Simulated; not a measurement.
BePd$_{2}$S$_{3}$: single-point calculation

System: BePd$_{2}$S$_{3}$ (6 atoms in the cell).
Method: DFT PBE, scalar-relativistic, plane waves, PAW, no spin polarisation.

The structure was made by a generator, so it may or may not be a known phase. Figures and captions count atoms from 1; the log counts them from 0 in places.

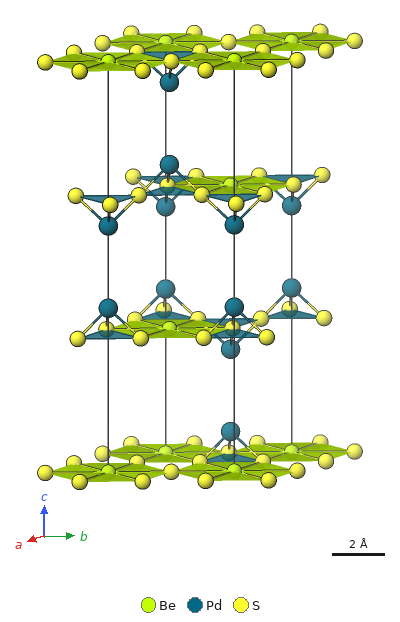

**Figure 1.** The structure as given in the input (polyhedral view of the cell 3 times as large as that of the calculation, set on its symmetry axes, seen slightly off an axis; polyhedra are completed across the faces of the cell). An atom can appear more than once, as a periodic image.

The input
```yaml
crystal:
  lattice:
    - [2.44251236, 1.41018517, 5.37817027]
    - [-2.44251236, 1.41018517, 5.37817027]
    - [0.0, -2.82037033, 5.37817027]
  atoms:
    - { symbol: Be, position: [0.0, 0.0, 0.0] }
    - { symbol: Pd, position: [0.60020852, 0.60020852, 0.60020852] }
    - { symbol: Pd, position: [0.39979148, 0.39979148, 0.39979148] }
    - { symbol: S, position: [0.5, 0.5, 0.0] }
    - { symbol: S, position: [0.0, 0.5, 0.5] }
    - { symbol: S, position: [0.5, 0.0, 0.5] }
basis:
  ecutwfc: 420
kpoints:
  mp_grid: { grid: [6, 6, 6] }
hamiltonian:
  xc: pbe
scf:
  occupations: { method: gaussian, width: 0.1 }
  lower_state_search: "off"
output:
  forces: true
  stress: true
  eigenvalues: true
```

Machine: 1 thread of AMD EPYC (Zen 4), 16 GiB of memory available, shared host.

Launch command:
```bash
dft run input.yaml --threads 1 --pin off --max-ram 2560MiB --backend cpu --events-out ev --progress --plain --runs-dir out
```

Output
```
Engine: dft, x86_64-unknown-linux-gnu
Pseudopotentials: kind: paw
Pseudopotential: Be, paw, valence charge 2, recommended cutoff 420 eV (normal), Be.paw
Pseudopotential: Pd, paw, valence charge 18, recommended cutoff 420 eV (normal), Pd.paw
Pseudopotential: S, paw, valence charge 6, recommended cutoff 420 eV (normal), S.paw
Functional definition: PBE
  parameter kappa = 0.804
  parameter beta = 0.06672455060314922
  exchange = pbe_x(kappa = kappa, mu = beta*pi^2/3)
  correlation = pbe_c(beta = beta)
Crystal: 6 atoms, lattice volume = 111.147 Å³
Basis set: ecut = 420 eV, 2171 PW (Γ), exchange–correlation on 90×90×90 points (8 copies of the dense FFT grid, shifted against one another)
Bands: 34, of which v1, the nominal top of the filled ones, is band 28 counted from 1 (27 counted from 0)
Symmetry: 12 space group operations
Space group: R-3m (ITA 166), of the structure as read, at distance tolerance 4.8e-5 Å
k-points: 32 of 216
Non-local potential: Be, projectors of the file, l = 0: 2, l = 1: 2, l = 2: 1
Non-local potential: Pd, projectors of the file, l = 0: 2, l = 1: 2, l = 2: 2, l = 3: 1
Non-local potential: S, projectors of the file, l = 0: 2, l = 1: 2, l = 2: 2
PAW form: soft (Blöchl's): semilocal exchange-correlation on the pseudo side does not see the compensation charge
PAW one-centre angular grid: Be, 110 points (default); XC on 64 Gauss nodes
PAW one-centre angular grid: Pd, 590 points (default); XC on 64 Gauss nodes
PAW one-centre angular grid: S, 110 points (default); XC on 64 Gauss nodes
Initial density: superposition of atomic densities (neutral atoms: chi_scale 0, normalization atom), corrected by the library's trained network
Initial wavefunctions: pseudopotential atomic-orbital guess
Functional: x = pbe(κ = 0.804, μ = 0.2195149727645171), c = pbe(β = 0.06672455060314922)
SCF iter   1: F=—  HF=-16717.321263 eV  |F-HF|=—  |Δ(HF+E_count)|=         —  Δρ=2.74e-2  dr2=1.17e0  ethr=1.77e-3  ⟨swp⟩=7.8  Hψ=5638  notcnv=0
preconditioner: auto → LDOS  [metal: Δε(μ)=0.007 eV  Ē_g=10.221 eV  σ=0.100 eV  W_gap=0.04  n_scr=22 (ndim 8)  ℏωp=22.3 eV  f_vac=0.197  D(μ)=4.33/eV (n_scr^D=34)  β→1.0]
SCF iter   2: F=—  HF=-16717.306137 eV  |F-HF|=—  |Δ(HF+E_count)|=   1.51e-2  Δρ=2.74e-2  dr2=1.29e0  ethr=1.77e-3  ⟨swp⟩=3.2  Hψ=2478  notcnv=0  defer=36
SCF iter   3: F=—  HF=-16716.999849 eV  |F-HF|=—  |Δ(HF+E_count)|=   3.06e-1  Δρ=4.09e-3  dr2=1.89e-2  ethr=1.77e-3  ⟨swp⟩=2.7  Hψ=1918  notcnv=0  defer=36
SCF iter   4: F=—  HF=-16716.998376 eV  |F-HF|=—  |Δ(HF+E_count)|=   1.47e-3  Δρ=9.81e-4  dr2=1.35e-3  ethr=3.38e-5  ⟨swp⟩=2.0  Hψ=1812  notcnv=0  defer=35
SCF iter   5: F=—  HF=-16716.998595 eV  |F-HF|=—  |Δ(HF+E_count)|=   2.19e-4  Δρ=2.30e-4  dr2=7.82e-5  ethr=2.41e-6  ⟨swp⟩=2.0  Hψ=1663  notcnv=0  defer=35
SCF iter   6: F=—  HF=-16716.998556 eV  |F-HF|=—  |Δ(HF+E_count)|=   3.82e-5  Δρ=8.04e-5  dr2=5.61e-6  ethr=1.40e-7  ⟨swp⟩=2.0  Hψ=1667  notcnv=0  defer=35
SCF iter   7: F=—  HF=-16716.998558 eV  |F-HF|=—  |Δ(HF+E_count)|=   1.42e-6  Δρ=1.70e-5  dr2=5.61e-7  ethr=1.00e-8  ⟨swp⟩=2.0  Hψ=1628  notcnv=0  defer=35
SCF iter   8: F=-16716.998558 eV  HF=-16716.998558 eV  |F-HF|=1.73e-8  |Δ(HF+E_count)|=   3.41e-7  Δρ=5.34e-6  dr2=4.93e-8  ethr=1.79e-10  ⟨swp⟩=10.8  Hψ=5260  notcnv=0
SCF 1 converged in 8 iterations: F = -16716.998558 eV  dr2 = 4.93e-8
  greatest PAW one-centre occupation: 1.001 electrons in one spin orbital (limit 2), on the Pd atom at site 2 (counted from 0), in its partial waves of l = 0
```

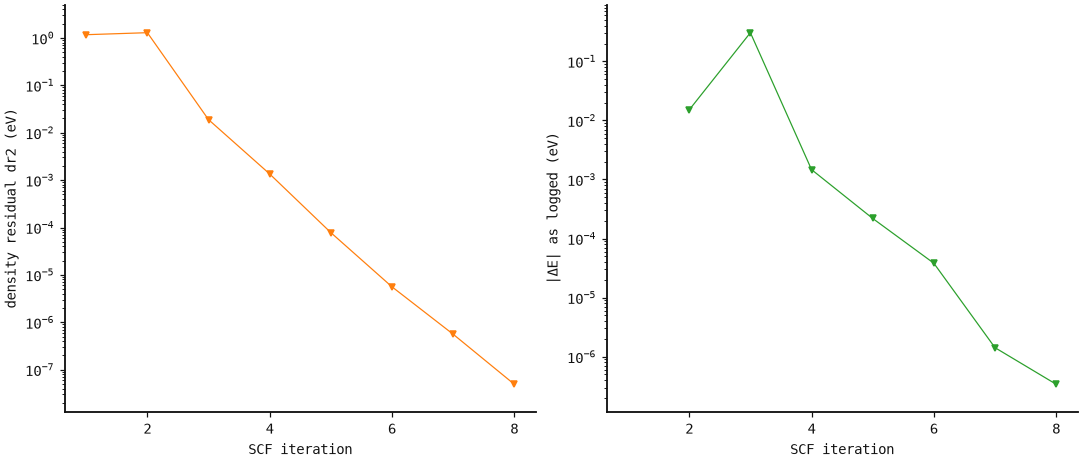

**Figure 2.** Convergence of the self-consistent field: density residual dr2 and size of the energy change against the SCF iteration. The residual falls almost steadily, with no more than small rises.

```
SCF converged after 8 iterations
Free energy (F): -16716.998558 eV
Harris-Foulkes:  -16716.998558 eV  (|F-HF|=1.73e-8)
Internal energy: -16716.977373 eV  (E = F + TS)
E sigma→0 (E₀):  -16716.987965 eV
Entropy (-TS):   -0.021186 eV (-3.531 meV/atom)
Fermi energy:    9.997049 eV
--- Per-component energies (eV) ---
  E_band       = -760.752085
  E_kinetic    = 1459.734954
  E_local      = -8604.955309  (includes V_loc(G=0)·N_el)
  E_nonlocal   = 537.564783
  E_hartree    = 3638.170348
  E_xc         = -671.442602
  E_vxc        = -736.936021  (∫ρ·V_xc dr)
  E_paw        = -9373.332349  (= ΣΔE_a)
  E_vpaw       = -692.509879  (= ΣTr[D̂ρ^β])
  E_aug_tail   = 0.000413  (compensation charges beyond the density's cutoff)
  E_ewald      = -3702.717611
  E_smearing   = -0.021186  (= −TS)
  E_closure    = 0.000000  (closes the sum)
  Σ components = -16716.998558   (vs F -16716.998558, Δ=0.00e0)
--- Forces (eV/Å), atoms counted from 1 ---
  atom   1  Be     0.00000000     0.00000000     0.00000000
  atom   2  Pd    -0.00000000    -0.00000001   -35.15992063
  atom   3  Pd    -0.00000000     0.00000001    35.15992063
  atom   4  S      0.00000000     0.00000000     0.00000000
  atom   5  S      0.00000000    -0.00000000    -0.00000000
  atom   6  S      0.00000000     0.00000000     0.00000000
  max |Σ_I F_I| component: 7.11e-15 eV/Å
--- Stress (GPa, compression-positive) ---
      116.671132       0.000000      -0.000000
        0.000000     116.671132      -0.000000
        0.000000      -0.000000     106.266689
  P = ⅓ Tr σ = 113.2030 GPa (1132.030 kbar)
--- Band table (eV; the first three rows and the last of 32) ---
  k-point 0: bands = ["-78.1688", "-78.1595", "-44.4177", "-44.3719", "-44.1483", "-44.1483", "-44.1209", "-44.1209", "-8.4248", "-5.6658", "-5.6658", "-1.6693", "-1.3422", "-1.3422", "-0.1678", "-0.1678", "1.5031", "1.7886", "2.3543", "2.3543", "5.8956", "5.8956", "6.1286", "6.1286", "7.6788", "8.0219", "9.0424", "9.0572", "9.0572", "10.3364", "12.7441", "13.9289", "14.5785", "14.5785"]
  k-point 1: bands = ["-78.1683", "-78.1600", "-44.4157", "-44.3743", "-44.1484", "-44.1465", "-44.1223", "-44.1208", "-8.2949", "-5.9074", "-5.7095", "-1.5308", "-1.2449", "-1.1708", "-0.1841", "-0.1052", "1.3359", "1.7335", "2.1867", "2.3104", "5.3957", "5.4787", "6.5291", "6.6497", "7.7553", "8.3256", "8.8723", "8.9575", "9.5695", "10.0542", "12.3039", "13.6276", "14.1512", "14.6883"]
  k-point 2: bands = ["-78.1669", "-78.1614", "-44.4109", "-44.3799", "-44.1486", "-44.1424", "-44.1257", "-44.1206", "-7.9413", "-6.4580", "-5.7915", "-1.4556", "-0.8520", "-0.8265", "-0.1542", "0.1769", "1.0366", "1.4398", "1.6912", "2.2704", "4.9932", "5.1483", "6.4370", "7.3050", "8.0934", "8.5643", "8.6901", "9.4350", "9.8612", "10.7584", "11.8763", "12.3032", "13.6498", "14.3779"]
  k-point 31: bands = ["-78.1681", "-78.1602", "-44.4040", "-44.3857", "-44.1493", "-44.1493", "-44.1199", "-44.1199", "-8.4010", "-5.6712", "-5.6712", "-1.7671", "-1.3086", "-1.3086", "-0.1725", "-0.1725", "1.3512", "2.0438", "2.3407", "2.3407", "5.5985", "5.5985", "6.1765", "6.3502", "6.3502", "8.5333", "9.0708", "9.0708", "10.3387", "11.9050", "13.3345", "13.8539", "14.7921", "14.7921"]
```

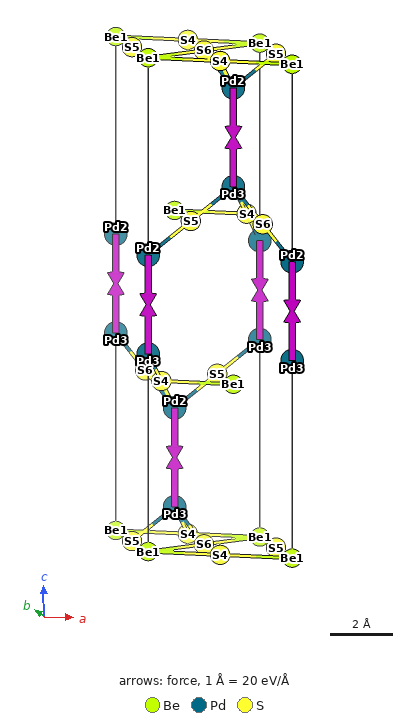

**Figure 3.** Forces on the atoms as pink arrows (ball-and-stick view of the cell 3 times as large as that of the calculation, set on its symmetry axes, seen slightly off an axis; atoms are numbered from 1 in the order of the input). The largest act on Pd2, Pd3 (35.16 eV/Å). The geometry is not a stationary point of this energy.

Key numbers

- outcome: converged
- space group (tolerance 0.01 Å): R-3m (166)
- electrons treated: 56
- free energy: −16716.9986 eV
- Fermi energy: 9.997 eV
- gap on the k-point mesh: none (metallic)
- pressure: 113.20 GPa
- largest force (length of the vector): 35.160 eV/Å
- wall time: 4.4 s
- peak memory: 0.51 GiB

Notes

The cell is under a pressure of 113 GPa at this level, so it is not at its equilibrium volume.
